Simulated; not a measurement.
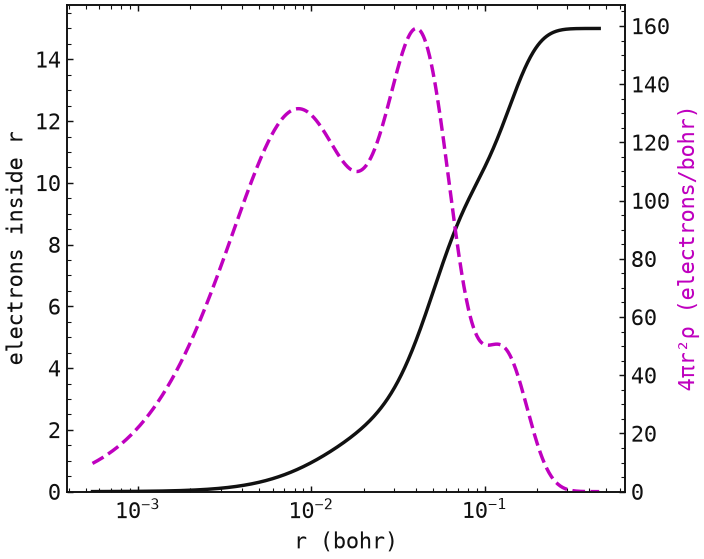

System: the U⁷⁷⁺ ion, configuration [Ne] 3s2 3p3 (high spin). Method: scalar-relativistic Kohn-Sham, BLYP, spin-polarised, spherical densities, finite nucleus; computed with the in-house radial solver.

The plot shows the number of electrons inside radius r (solid) and the radial density 4πr²ρ (dashed).

Q: What does the plot show?

Answer: The count levels off at 15 electrons. Half of them lie within 0.0582 bohr, 90 % within 0.164 bohr and 99 % within 0.243 bohr. The radial density has minima at 0.0182 and 0.104 bohr, where the count stands at 1.9 and 10.7; these part the shells that the density resolves.

The run behind this took 0.12 s (wall time) on one thread (processor not recorded).
